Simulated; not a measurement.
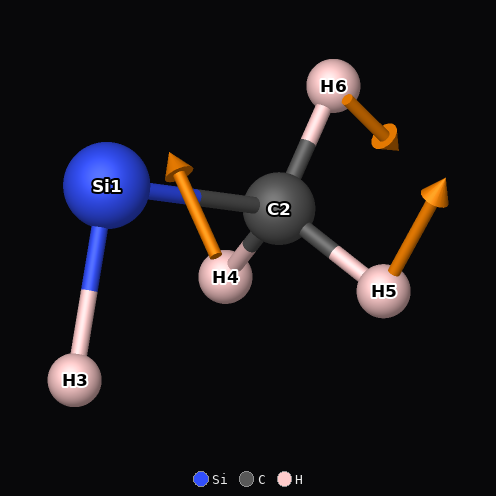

The arrows show one normal mode. Harmonic vibrations computed with RKS PBE0-D4/def2-TZVP at a stationary point of the same level.

### What kind of motion is it?

Mostly H–C–H bending.

### At what wavenumber does it lie?

1419 cm⁻¹; it is mode 7 of 12 counted from the lowest.

Run time: the PBE0-D4/def2-TZVP vibrational analysis behind this (6 atoms in its input) needed 55 s on 4 threads of AMD EPYC. The host was shared with other jobs. The program was a development build.
